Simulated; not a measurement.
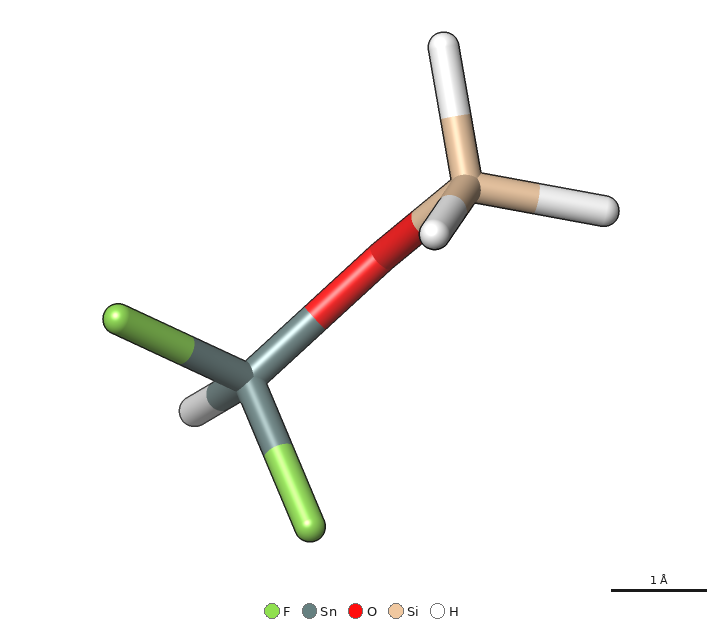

The computed structure is the end point of a PBE0-D4/def2-TZVP optimisation.

Identify the structure.

Formula F₂H₄OSiSn. Its SMILES string is `[F][SnH]([F])[O][SiH3]`. Among its groups: Si–H bond, Si–O bond. Coordination: 1 Sn tetrahedral; 1 O bent; 1 Si tetrahedral.

More results for the same structure follow; atom numbers are the same in all pictures, views and colours differ.

**Geometry**

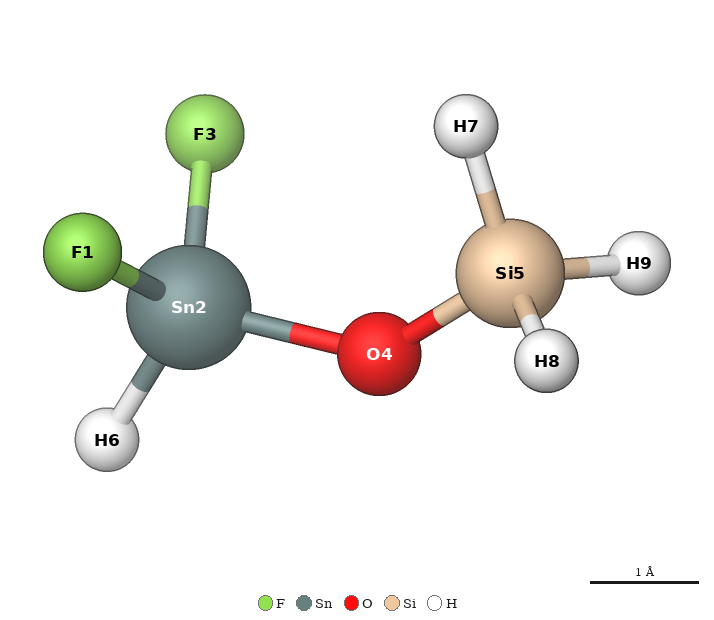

Numbered structure.

What are the angles F1–Sn2–F3, F1–Sn2–O4, F1–Sn2–H6, F3–Sn2–O4, F3–Sn2–H6, O4–Sn2–H6, Sn2–O4–Si5, O4–Si5–H7, O4–Si5–H8, O4–Si5–H9?

```
     angle  degrees
 F1–Sn2–F3    103.9
 F1–Sn2–O4    106.5
 F1–Sn2–H6    112.4
 F3–Sn2–O4    106.4
 F3–Sn2–H6    112.5
 O4–Sn2–H6    114.4
Sn2–O4–Si5    137.4
 O4–Si5–H7    110.8
 O4–Si5–H8    108.8
 O4–Si5–H9    108.9
```

**Charges**

The questions are on Mulliken charges. Method: RKS B3LYP-D4/def2-TZVPP, core potentials on Sn.

Which atom carries the highest charge (most positive or least negative)?

Answer. Sn2 (1.38 e).

And the lowest?

Answer. O4 (−0.59 e).

List the Mulliken charges.

| atom | value (e) |
| --- | --- |
| F1 | −0.47 |
| Sn2 | 1.38 |
| F3 | −0.47 |
| O4 | −0.59 |
| Si5 | 0.44 |
| H6 | −0.07 |
| H7 | −0.06 |
| H8 | −0.07 |
| H9 | −0.07 |

**Vibrations**

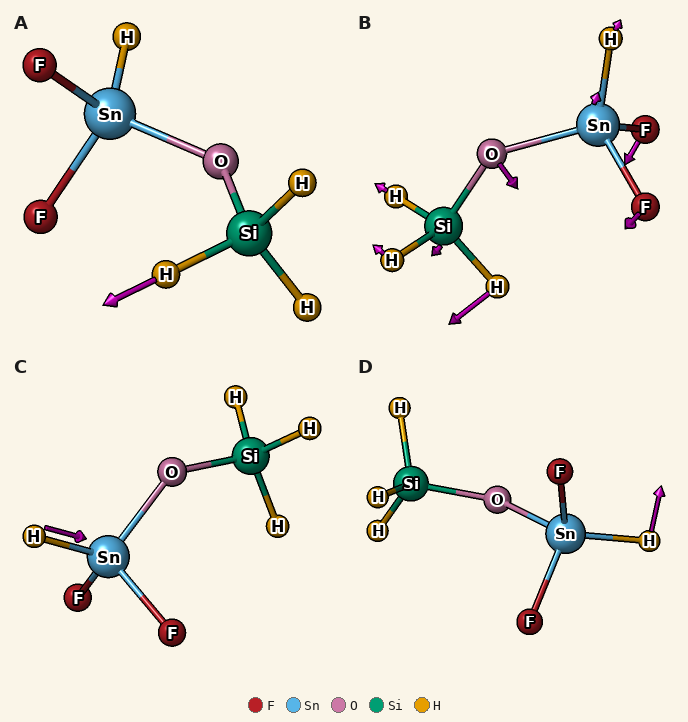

4 normal modes of one molecule or complex, as arrows. Harmonic vibrations computed with RKS PBE0-D4/def2-TZVP, core potentials on Sn at a stationary point of the same level.

Match the panels to the wavenumbers 207 cm⁻¹, 533 cm⁻¹, 2040 cm⁻¹, 2224 cm⁻¹.

Answer. A: 2224 cm⁻¹, Si–H stretching
B: 207 cm⁻¹, angle bending
C: 2040 cm⁻¹, Sn–H stretching
D: 533 cm⁻¹, F–Sn–H bending

**Dipole moment**

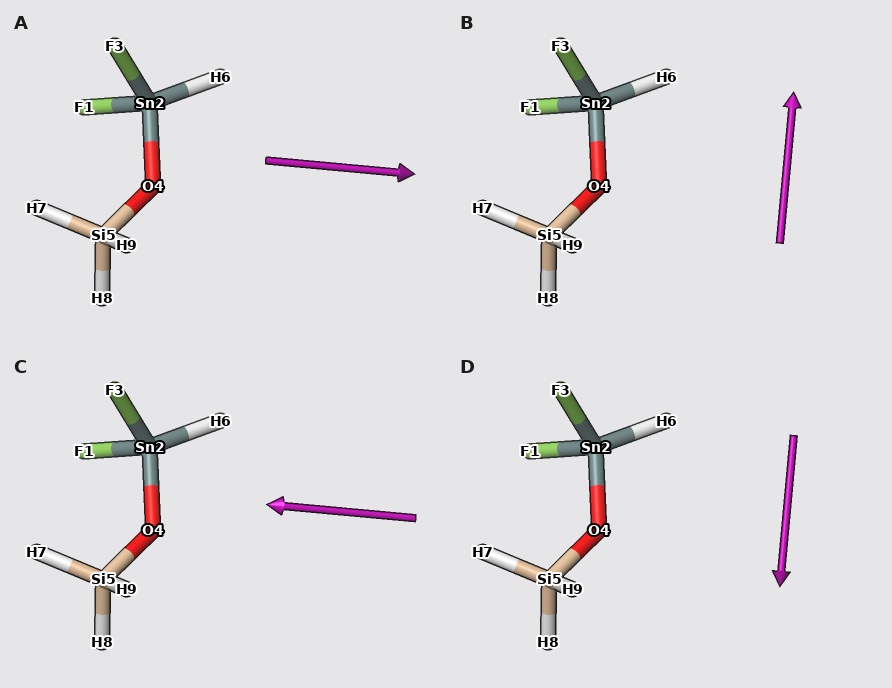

The same molecule four times, each with an arrow. Properties computed with RKS PBE-D4/def2-TZVPP, core potentials on Sn.

Which arrow points along the dipole moment, from the negative to the positive end?

Answer. A. The dipole moment is 2.48 D; it points from the side of H7 to the side of H6 (the outermost atoms at the two ends).

Mulliken values depend strongly on the basis set and can even reverse the polarity of a bond.

Wall time of the runs with 9 atoms in the input: PBE-D4/def2-TZVPP single point, 1.2 s; B3LYP-D4/def2-TZVPP single point, 2.5 s; PBE0-D4/def2-TZVP relaxation, 48 s; PBE0-D4/def2-TZVP vibrational analysis, 71 s. They ran on 4 threads (processor not recorded). This isn't a like-for-like benchmark. The program was a development build.
